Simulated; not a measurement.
# Bond angles in 50SiO₂–25CaO–25Al₂O₃ (mol %) glass

A 50SiO₂–25CaO–25Al₂O₃ (mol %) glass at 2.78 g/cm³. The cell comes from a melt at 4000 K, run with the pair potential of Pedone and co-workers (2006) and cooled to 300 K at 60 K/ps. After that cell and atoms were relaxed with PBE+D3(BJ), which took the density from 2.69 to 2.78 g/cm³.

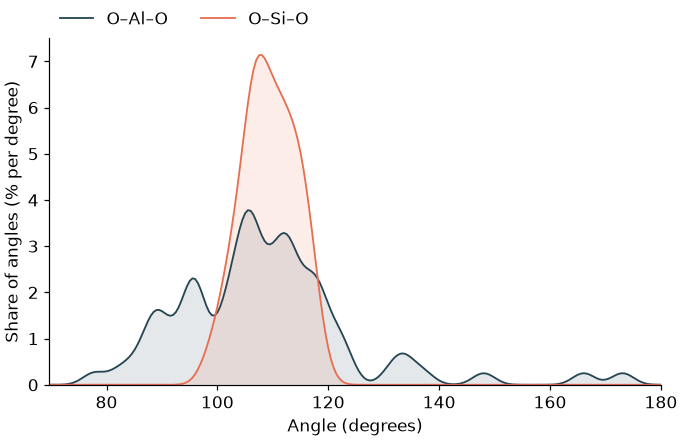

The O–Al–O angles average 108.6° with a standard deviation of 16.1°; 10 of the 12 Al atoms have four neighbours and 2 five, counted to 2.4 Å. The O–Si–O angles average 109.3° with a standard deviation of 4.7°; nearly all Si atoms have four neighbours. Real glass of this kind has fewer aluminium atoms without exactly four oxygens; some of these come from the fast quench. The curves are smoothed by 2°.

Unless a measurement is named, the values are calculated.

Cost of the run (cell relaxation, PBE+D3(BJ), CaAl2Si2O8, 78 atoms, k-mesh 1×1×1, cutoff 420 eV): 45 s of wall time on 8 threads of Arm Neoverse V2, shared host.
